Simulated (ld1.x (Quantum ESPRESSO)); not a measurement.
# A TM potential for Hg, from input to tests, part 2 of 2

Aim: build the potential from the settings below, then test how well it stands in for the atom: other configurations, scattering, ghost states and the plane-wave cutoff that it needs.

ld1.x (Quantum ESPRESSO) 7.5; PBE, scalar-relativistic. Step numbers count through all parts.

**3. Testing the new file in other configurations**

The input, Hg.test.in:

```
 &input
   title='Hg', zed=80., rel=1, dft='PBE', iswitch=2,
   config='[Xe] 4f14 5d10 6s2 6p0'
 /
 &test
   file_pseudo='Hg.UPF', nconf=8,
   configts(1)='5d10 6s2 6p0',
   configts(2)='5d10 6s1 6p0',
   configts(3)='5d10 6s0 6p0',
   configts(4)='5d9 6s0 6p0',
   configts(5)='5d9 6s2 6p0',
   configts(6)='5d9 6s2 6p1',
   configts(7)='5d10 6s1 6p1',
   configts(8)='5d10 6s0 6p1'
 /
```

On the command line:

```bash
$ ld1.x < Hg.test.in > Hg.test.out
```

Hg.test.out, the pseudopotential blocks, each with the warnings that came before it:

```text
     ---------------------- Testing the pseudopotential ----------------------

     Hg
     scalar relativistic calculation

     atomic number is 80.00   valence charge is 12.00
     dft =PBE   lsd =0 sic =0 latt =0  beta=0.20 tr2=1.0E-14
     mesh =1279 r(mesh) =  98.78773 xmin = -7.00 dx = 0.01250

     n l     nl             e AE (Ry)        e PS (Ry)    De AE-PS (Ry)
     3 2     5D   1(10.00)       -0.72470       -0.72471        0.00001
     1 0     6S   1( 2.00)       -0.50100       -0.50100        0.00000
     2 1     6P   1( 0.00)       -0.07687       -0.07687       -0.00000

     eps = 6.6E-15  iter = 11

     Etot =  -39245.432733 Ry,  -19622.716367 Ha, -533961.314251 eV
     Etotps =  -117.819209 Ry,     -58.909604 Ha,   -1603.011997 eV

     Ekin =      56.234558 Ry,      28.117279 Ha,     765.110136 eV
     Encl =    -202.337705 Ry,    -101.168853 Ha,   -2752.944727 eV
     Ehrt =      77.874406 Ry,      38.937203 Ha,    1059.535273 eV
     Ecxc =     -50.899921 Ry,     -25.449961 Ha,    -692.528712 eV
     (Ecc =     -33.774840 Ry,     -16.887420 Ha,    -459.530113 eV)
     Epseu=       1.309454 Ry,       0.654727 Ha,      17.816033 eV

     ---------------------- End of pseudopotential test ----------------------

     Warning: n=2, l=1 expected 0 nodes, found 1
     ---------------------- Testing the pseudopotential ----------------------

     Hg
     scalar relativistic calculation

     atomic number is 80.00   valence charge is 12.00
     dft =PBE   lsd =0 sic =0 latt =0  beta=0.20 tr2=1.0E-14
     mesh =1279 r(mesh) =  98.78773 xmin = -7.00 dx = 0.01250

     n l     nl             e AE (Ry)        e PS (Ry)    De AE-PS (Ry)
     3 2     5D   1(10.00)       -1.38485       -1.38305       -0.00180
     1 0     6S   1( 1.00)       -1.08135       -1.08289        0.00154
     2 1     6P   1( 0.00)       -0.54743       -0.54743        0.00000

     eps = 5.0E-15  iter = 18

     Etot =  -39244.647215 Ry,  -19622.323607 Ha, -533950.626722 eV
     Etotps =  -117.032735 Ry,     -58.516367 Ha,   -1592.311475 eV
     dEtot_ae =       0.785519 Ry
     dEtot_ps =       0.786474 Ry,   Delta E=      -0.000955 Ry

     Ekin =      56.940871 Ry,      28.470436 Ha,     774.720022 eV
     Encl =    -194.557868 Ry,     -97.278934 Ha,   -2647.094650 eV
     Ehrt =      70.256134 Ry,      35.128067 Ha,     955.883406 eV
     Ecxc =     -50.450277 Ry,     -25.225138 Ha,    -686.410983 eV
     (Ecc =     -33.774840 Ry,     -16.887420 Ha,    -459.530113 eV)
     Epseu=       0.778404 Ry,       0.389202 Ha,      10.590730 eV

     ---------------------- End of pseudopotential test ----------------------

     ---------------------- Testing the pseudopotential ----------------------

     Hg
     scalar relativistic calculation

     atomic number is 80.00   valence charge is 12.00
     dft =PBE   lsd =0 sic =0 latt =0  beta=0.20 tr2=1.0E-14
     mesh =1279 r(mesh) =  98.78773 xmin = -7.00 dx = 0.01250

     n l     nl             e AE (Ry)        e PS (Ry)    De AE-PS (Ry)
     3 2     5D   1(10.00)       -2.11540       -2.11224       -0.00316
     1 0     6S   1( 0.00)       -1.71684       -1.72131        0.00448
     2 1     6P   1( 0.00)       -1.09195       -1.32028        0.22833  !

     eps = 4.0E-15  iter = 10

     Etot =  -39243.252559 Ry,  -19621.626280 Ha, -533931.651472 eV
     Etotps =  -115.634714 Ry,     -57.817357 Ha,   -1573.290437 eV
     dEtot_ae =       2.180174 Ry
     dEtot_ps =       2.184494 Ry,   Delta E=      -0.004320 Ry

     Ekin =      57.708735 Ry,      28.854367 Ha,     785.167336 eV
     Encl =    -185.860428 Ry,     -92.930214 Ha,   -2528.759950 eV
     Ehrt =      62.472045 Ry,      31.236022 Ha,     849.975473 eV
     Ecxc =     -49.955066 Ry,     -24.977533 Ha,    -679.673296 eV
     (Ecc =     -33.774840 Ry,     -16.887420 Ha,    -459.530113 eV)

     ---------------------- End of pseudopotential test ----------------------

     ---------------------- Testing the pseudopotential ----------------------

     Hg
     scalar relativistic calculation

     atomic number is 80.00   valence charge is 12.00
     dft =PBE   lsd =0 sic =0 latt =0  beta=0.20 tr2=1.0E-14
     mesh =1279 r(mesh) =  98.78773 xmin = -7.00 dx = 0.01250

     n l     nl             e AE (Ry)        e PS (Ry)    De AE-PS (Ry)
     3 2     5D   1( 9.00)       -3.12207       -3.12644        0.00437
     1 0     6S   1( 0.00)       -2.51028       -2.51455        0.00427
     2 1     6P   1( 0.00)       -1.77067       -1.77067        0.00000

     eps = 7.8E-17  iter =  9

     Etot =  -39240.641436 Ry,  -19620.320718 Ha, -533896.125329 eV
     Etotps =  -113.022912 Ry,     -56.511456 Ha,   -1537.755062 eV
     dEtot_ae =       4.791297 Ry
     dEtot_ps =       4.796296 Ry,   Delta E=      -0.004999 Ry

     Ekin =      55.202096 Ry,      27.601048 Ha,     751.062785 eV
     Encl =    -172.001163 Ry,     -86.000581 Ha,   -2340.195038 eV
     Ehrt =      52.599511 Ry,      26.299756 Ha,     715.652806 eV
     Ecxc =     -48.823357 Ry,     -24.411679 Ha,    -664.275615 eV
     (Ecc =     -33.774840 Ry,     -16.887420 Ha,    -459.530113 eV)

     ---------------------- End of pseudopotential test ----------------------

     ---------------------- Testing the pseudopotential ----------------------

     Hg
     scalar relativistic calculation

     atomic number is 80.00   valence charge is 12.00
     dft =PBE   lsd =0 sic =0 latt =0  beta=0.20 tr2=1.0E-14
     mesh =1279 r(mesh) =  98.78773 xmin = -7.00 dx = 0.01250

     n l     nl             e AE (Ry)        e PS (Ry)    De AE-PS (Ry)
     3 2     5D   1( 9.00)       -1.57662       -1.58269        0.00608  !
     1 0     6S   1( 2.00)       -1.16965       -1.16765       -0.00200
     2 1     6P   1( 0.00)       -0.59671       -0.59671        0.00000

     eps = 9.1E-16  iter = 10

     Etot =  -39244.292394 Ry,  -19622.146197 Ha, -533945.799144 eV
     Etotps =  -116.676068 Ry,     -58.338034 Ha,   -1587.458772 eV
     dEtot_ae =       1.140339 Ry
     dEtot_ps =       1.143141 Ry,   Delta E=      -0.002802 Ry

     Ekin =      54.025166 Ry,      27.012583 Ha,     735.049831 eV
     Encl =    -190.643785 Ry,     -95.321892 Ha,   -2593.840831 eV
     Ehrt =      68.188248 Ry,      34.094124 Ha,     927.748371 eV
     Ecxc =     -49.949849 Ry,     -24.974925 Ha,    -679.602319 eV
     (Ecc =     -33.774840 Ry,     -16.887420 Ha,    -459.530113 eV)
     Epseu=       1.704153 Ry,       0.852076 Ha,      23.186177 eV

     ---------------------- End of pseudopotential test ----------------------

     BEWARE! Errors in PS-KS equations
     Warning: n=1, l=0 expected 0 nodes, found 1
     ---------------------- Testing the pseudopotential ----------------------

     Hg
     scalar relativistic calculation

     atomic number is 80.00   valence charge is 12.00
     dft =PBE   lsd =0 sic =0 latt =0  beta=0.20 tr2=1.0E-14
     mesh =1279 r(mesh) =  98.78773 xmin = -7.00 dx = 0.01250

     n l     nl             e AE (Ry)        e PS (Ry)    De AE-PS (Ry)
     3 2     5D   1( 9.00)       -1.05159       -1.58269        0.53110  !
     1 0     6S   1( 2.00)       -0.68137       -1.16765        0.48628  !
     2 1     6P   1( 1.00)       -0.17516       -0.17516        0.00000

     eps = 8.7E-15  iter = 26

     Etot =  -39244.670417 Ry,  -19622.335208 Ha, -533950.942405 eV
     Etotps =  -116.851233 Ry,     -58.425616 Ha,   -1589.842014 eV
     dEtot_ae =       0.762317 Ry
     dEtot_ps =       0.967976 Ry,   Delta E=      -0.205659 Ry

     Ekin =      53.850000 Ry,      26.925000 Ha,     732.666581 eV
     Encl =    -190.643784 Ry,     -95.321892 Ha,   -2593.840819 eV
     Ehrt =      68.188247 Ry,      34.094124 Ha,     927.748366 eV
     Ecxc =     -49.949849 Ry,     -24.974925 Ha,    -679.602318 eV
     (Ecc =     -33.774840 Ry,     -16.887420 Ha,    -459.530113 eV)
     Epseu=       1.704153 Ry,       0.852076 Ha,      23.186177 eV

     ---------------------- End of pseudopotential test ----------------------

     ---------------------- Testing the pseudopotential ----------------------

     Hg
     scalar relativistic calculation

     atomic number is 80.00   valence charge is 12.00
     dft =PBE   lsd =0 sic =0 latt =0  beta=0.20 tr2=1.0E-14
     mesh =1279 r(mesh) =  98.78773 xmin = -7.00 dx = 0.01250

     n l     nl             e AE (Ry)        e PS (Ry)    De AE-PS (Ry)
     3 2     5D   1(10.00)       -0.88438       -0.88406       -0.00032
     1 0     6S   1( 1.00)       -0.61674       -0.61736        0.00062
     2 1     6P   1( 1.00)       -0.15271       -0.15287        0.00017

     eps = 8.2E-15  iter = 13

     Etot =  -39244.988876 Ry,  -19622.494438 Ha, -533955.275261 eV
     Etotps =  -117.375005 Ry,     -58.687502 Ha,   -1596.968292 eV
     dEtot_ae =       0.443858 Ry
     dEtot_ps =       0.444204 Ry,   Delta E=      -0.000347 Ry

     Ekin =      56.900542 Ry,      28.450271 Ha,     774.171317 eV
     Encl =    -200.450345 Ry,    -100.225173 Ha,   -2727.265887 eV
     Ehrt =      75.993202 Ry,      37.996601 Ha,    1033.940192 eV
     Ecxc =     -50.719936 Ry,     -25.359968 Ha,    -690.079889 eV
     (Ecc =     -33.774840 Ry,     -16.887420 Ha,    -459.530113 eV)
     Epseu=       0.901533 Ry,       0.450766 Ha,      12.265975 eV

     ---------------------- End of pseudopotential test ----------------------

     BEWARE! Errors in PS-KS equations
     ---------------------- Testing the pseudopotential ----------------------

     Hg
     scalar relativistic calculation

     atomic number is 80.00   valence charge is 12.00
     dft =PBE   lsd =0 sic =0 latt =0  beta=0.20 tr2=1.0E-14
     mesh =1279 r(mesh) =  98.78773 xmin = -7.00 dx = 0.01250

     n l     nl             e AE (Ry)        e PS (Ry)    De AE-PS (Ry)
     3 2     5D   1(10.00)       -1.51465       -2.11224        0.59759  !
     1 0     6S   1( 0.00)       -1.17228       -1.52397        0.35168  !
     2 1     6P   1( 1.00)       -0.61591       -0.61591        0.00000

     eps = 1.1E-15  iter = 17

     Etot =  -39244.102581 Ry,  -19622.051290 Ha, -533943.216602 eV
     Etotps =  -116.250625 Ry,     -58.125312 Ha,   -1581.670327 eV
     dEtot_ae =       1.330153 Ry
     dEtot_ps =       1.568584 Ry,   Delta E=      -0.238431 Ry

     Ekin =      57.092823 Ry,      28.546412 Ha,     776.787434 eV
     Encl =    -185.860427 Ry,     -92.930213 Ha,   -2528.759932 eV
     Ehrt =      62.472044 Ry,      31.236022 Ha,     849.975465 eV
     Ecxc =     -49.955066 Ry,     -24.977533 Ha,    -679.673293 eV
     (Ecc =     -33.774840 Ry,     -16.887420 Ha,    -459.530113 eV)

     ---------------------- End of pseudopotential test ----------------------
```

2 tests gave no usable energy difference (5d9 6s2 6p1; 5d10 6s0 6p1).

Excitation and ionisation energies from 5d10 6s2 6p0, with the error of the potential. A star marks tests that logged a warning.

```csv
valence configuration,charge,ΔE all-electron (eV),error AE − PS (meV)
5d10 6s1 6p0 *,+1,10.688,-13
5d10 6s0 6p0,+2,29.663,-59
5d9 6s0 6p0,+3,65.189,-68
5d9 6s2 6p0,+1,15.515,-38
5d10 6s1 6p1,0,6.039,-4.7
```

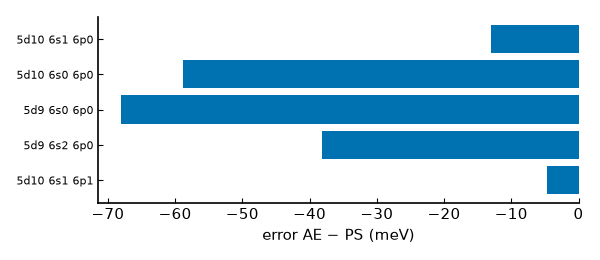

Error of the potential in each test configuration.

**4. Does it scatter like the atom?**

Taken from the files of the generation run. The phase is arctan(r·u′/u) with u = r·R, unwrapped, with energies in Ry. A pole is an energy at which the radial function vanishes at the test radius. The pseudo phase is shifted by a multiple of π to meet the all-electron one at the reference energy. Levels narrower than the energy grid can be missing from the poles. The last column is the largest difference on the grid between −1 and +1 Ry.

| channel | radius (bohr) | reference (Ry) | poles AE | poles PS | window around the reference with phases within 0.05 rad (Ry) | largest difference near zero (rad) |
| --- | --- | --- | --- | --- | --- | --- |
| s | 3.49 | -0.50 | -0.06, 4.26 | -0.06, 3.87 | below 1.4 | 0.006 |
| p | 3.49 | -0.08 | 0.95 | -1.10, 0.96 | -1.1 to 2.7 | 0.006 |
| d | 3.49 | -0.72 | -0.68, 2.65 | -0.68, 2.64 | below 4.5 | 0.006 |

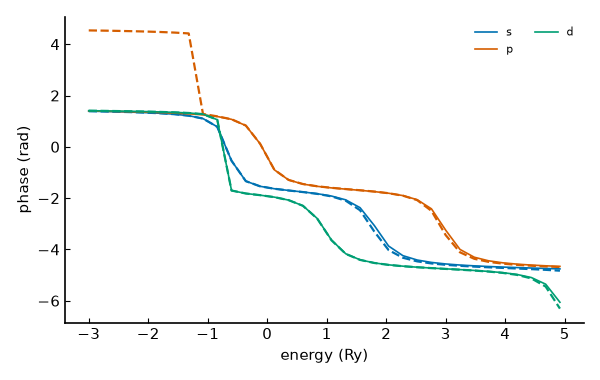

Phases by channel: all-electron solid, pseudo dashed.

**5. Cutoff and ghost test in a Bessel basis**

This step uses the generator's waves and projectors in a separate script. Basis: spherical Bessel functions vanishing at 20 bohr, q² up to the cutoff; potential fixed at the reference.

All-electron valence levels (Ry): 6s -0.5010, 6p -0.0769, 5d -0.7247. The lowest levels of each channel (Ry) by cutoff; the last column sums, over occupied levels, occupation times the distance from the level at 400 Ry. A positive value at high cutoff is not a bound level.

```tsv
cutoff (Ry)	s #1	s #2	p #1	p #2	d #1	f #1	Σ f·Δε (mRy)
8	-1.2183	-0.4932	-0.0766	0.0549	0.0370	0.1158	7633.2
12	-3.3457	-0.4943	-0.0769	0.0549	-0.1480	0.1158	5780.6
18	-5.0421	-0.4989	-0.2397	-0.0768	-0.4490	0.1157	2762.0
21	-5.3707	-0.5001	-0.5659	-0.0768	-0.5421	0.1157	1827.7
30	-5.6835	-0.5008	-1.0211	-0.0769	-0.6775	0.1157	472.4
40	-5.7204	-0.5009	-1.1055	-0.0769	-0.7204	0.1157	43.3
50	-5.7207	-0.5010	-1.1167	-0.0769	-0.7245	0.1157	2.5
55	-5.7210	-0.5010	-1.1170	-0.0769	-0.7246	0.1157	1.2
70	-5.7217	-0.5010	-1.1171	-0.0769	-0.7246	0.1157	0.9
90	-5.7220	-0.5010	-1.1175	-0.0769	-0.7247	0.1157	0.2
400	-5.7221	-0.5010	-1.1176	-0.0769	-0.7247	0.1157	0.0
```

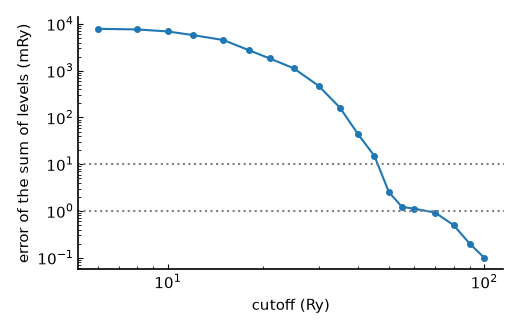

Occupation-weighted error of the valence levels against the cutoff; the dotted lines mark 10 and 1 mRy.

The sum stays within 10 mRy from 50 Ry and within 1 mRy from 70 Ry. The sum leaves out empty levels, which can need more. Ghost test: ghost states, bound below the all-electron valence or empty levels of the same l: s at -77.9 eV, p at -15.2 eV.

**6. Outcome**

The summary covers parts 1 to 2.

| quantity | value |
| --- | --- |
| cutoffs for 10 and 1 mRy, occupied levels | 50 Ry and 70 Ry |
| bound ghosts | s at -77.85 eV, p at -15.21 eV |
| largest test error (AE − PS) | -68 meV, for 5d9 6s0 6p0 (2 tests unsolved) |
| largest phase difference near zero energy, channels read | 0.006 rad |

It has a bound ghost (s, p), a state that the atom doesn't have, and that rules the file out. By total energies transferability is fair where solved: the largest error is 68 meV on 65.2 eV, for 5d9 6s0 6p0. That test lies far up in energy; among those under 40 eV, nearer to bonding, the largest error is 59 meV. Of the tests 2 gave no usable energy difference, which is a warning in itself. By its cutoff, 50 Ry for the looser tolerance, it is of middling hardness. The slowest occupied level is 5d: taken alone it needs 50 Ry to come within 1 mRy, against 21 Ry for 6s. Near zero energy the phases of the channels with partial waves agree within 0.006 rad. The pseudo curves have a pole with no partner nearby in the atom's: p at -1.10 Ry. All of this concerns the isolated atom, not yet a solid.

The run behind this took 2 s on one thread of Arm Neoverse V1. The machine was shared with other jobs.
